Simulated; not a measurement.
# States layer by layer in two layers of 2H-VSeTe

The density of states of two layers of 2H-VSeTe, projected onto the atoms of each layer (PBE-D3(BJ), 24 × 24 k-points in the plane). Symbols along the top name the layers, the dashed line is the Fermi level. The brightest or darkest 1 % of values share one colour.

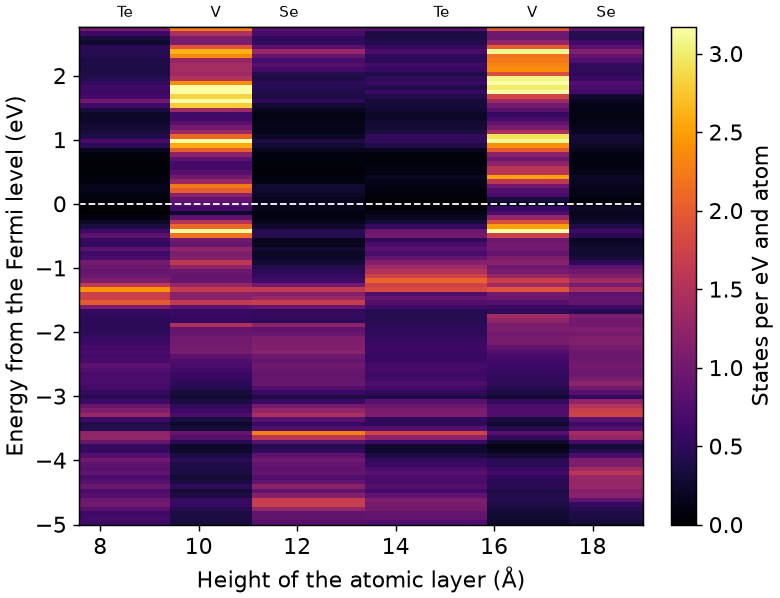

Within 1 eV of the Fermi level the V layers at 10.3 and 16.8 Å have the most states, 1.44 per eV and atom, and the Se layer at 11.8 Å the fewest, 0.20. Only some of the empty bands were computed, so the map stops below the last of them and may lack states near its top. Spin–orbit coupling is left out. The sheet is a model: the run doesn't tell whether it can be made.

Run time: 1.9 min on 4 threads of Arm Neoverse V2, shared host (SCF and DOS, PBE-D3(BJ), spin-polarised, VTeSe, 6 atoms, k-mesh 24×24×1, cutoff 420 eV).
